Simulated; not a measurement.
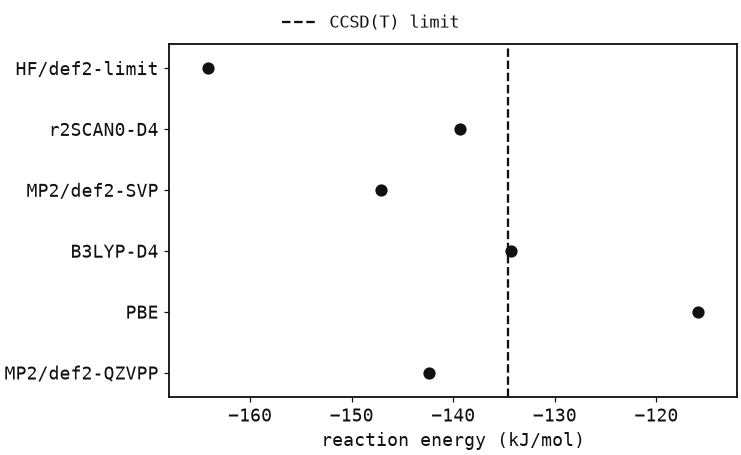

Electronic reaction energy of CH₆F₂Si₂ (C[Si](F)(F)[SiH3]) + H₂O (O) → CH₄F₂OSi (C[Si](O)(F)F) + SiH₄ ([SiH4]) (SMILES in brackets) at several levels (functionals in def2-TZVPP unless a basis is named), isolated molecules at PBE0-D4 triple-zeta geometries, minima by their frequencies, no zero-point or thermal terms. The line is frozen-core CCSD(T) at the basis limit (MP2 extrapolated from triple and quadruple zeta, plus CCSD(T) less MP2 in a smaller set). No dispersion term is added to PBE. The distance of MP2/def2-SVP and MP2/def2-QZVPP to the limit includes basis error. The limit lies 5.1 kJ/mol from CCSD(T)/def2-TZVPP, so the line itself is uncertain by a part of that.

Which level comes closest to the line (CCSD(T) limit), and which misses most?

Answer. Closest B3LYP-D4 (−134.3 kJ/mol), against −134.7 kJ/mol; farthest HF/def2-limit (−164.1 kJ/mol).

Give the values.

Answer.
| level | kJ/mol | less CCSD(T) limit |
| --- | --- | --- |
| HF/def2-limit | −164.1 | −29.5 |
| r2SCAN0-D4 | −139.3 | −4.7 |
| MP2/def2-SVP | −147.1 | −12.5 |
| B3LYP-D4 | −134.3 | 0.3 |
| PBE | −115.9 | 18.7 |
| MP2/def2-QZVPP | −142.4 | −7.7 |
| CCSD(T) limit | −134.7 | 0.0 |
